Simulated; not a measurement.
## Rh: single-point calculation

Rh (2 atoms in the cell), set up with DFT, PBEsol, all-electron LAPW.

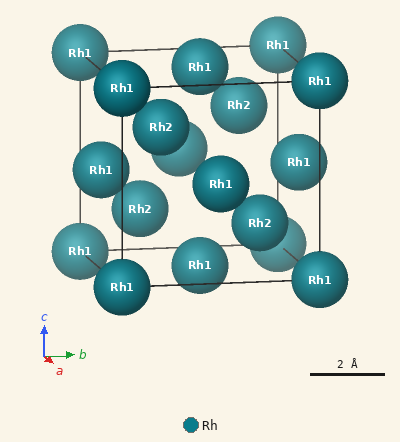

The input geometry (spheres-only view of the cell 4 times as large as that of the calculation, set on its symmetry axes, seen slightly off an axis; atoms are numbered from 1 in the order of the input). An atom can appear more than once, as a periodic image.

**The input**
```yaml
crystal:
  lattice:
    - [0.0, 2.7567307398, 2.7567307398]
    - [2.7567307398, 0.0, 2.7567307398]
    - [2.7567307398, 2.7567307398, 0.0]
  atoms:
    - { symbol: Rh, position: [0.0, 0.0, 0.0] }
    - { symbol: Rh, position: [0.25, 0.25, 0.25] }
kpoints:
  mp_grid: { grid: [11, 11, 11] }
  band_path:
    path:
      - [0.0, 0.0, 0.0]
      - [0.5, 0.0, 0.5]
      - [0.625, 0.25, 0.625]
      - [0.375, 0.375, 0.75]
      - [0.0, 0.0, 0.0]
      - [0.5, 0.5, 0.5]
      - [0.5, 0.25, 0.75]
      - [0.5, 0.0, 0.5]
    npoints: 5
scf:
  occupations: { method: fermi_dirac, width: 0.08 }
  max_iter: 50
hamiltonian:
  xc: pbesol
  pseudopotentials: { kind: all_electron, lapw: { basis_error: 0.001 } }
output:
  forces: true
  stress: true
  eigenvalues: true
basis:
  ENCUT: 400
```

Machine: 1 thread of Intel Xeon (Granite Rapids), 160 GiB of memory available, shared host.

Launched with:
```bash
dft run input.yaml --threads 1 --pin off --max-ram 2048MiB --backend cpu --events-out ev --progress --plain --runs-dir out
```

**What the program printed**
```
Error: YAML parse error: error: line 33 column 3: unknown field `ENCUT`, expected one of ecutwfc, ecutrho_ratio, smooth_cutoff_half_width, xc_grid, low_memory, fft_grid_basis, precision, gaussian, splines
  --> <input>:33:3
   |
31 |   eigenvalues: true
32 | basis:
33 |   ENCUT: 400
   |   ^ unknown field `ENCUT`, expected one of ecutwfc, ecutrho_ratio, smooth_cutoff_half_width, xc_grid, low_memory, fft_grid_basis, precision, gaussian, splines
```

**Outcome**

- outcome: refused by the program
- space group (tolerance 0.01 Å): Fd-3m (227)

**Diagnosis**

A setting was made wrong on purpose: a keyword of another program (`basis.ENCUT`). The program refused the input: “YAML parse error: error: line 33 column 3: unknown field `ENCUT`, expected one of ecutwfc, ecutrho_ratio, smooth_cutoff_half_width, xc_grid, low_memory, fft_grid_basis, precision, gaussian, splines --> <input>:33:3 | 31 | eigenvalues: true 32 | basis: 33 | ENCUT: 400 | ^ unknown field `ENCUT`, expected one of ecutwfc, …”

The run behind this (2 atoms in its input) lasted 0.02 s of wall time on one thread of Intel Xeon 6975P-C (Granite Rapids). The machine was shared with other jobs. The program was a development build.
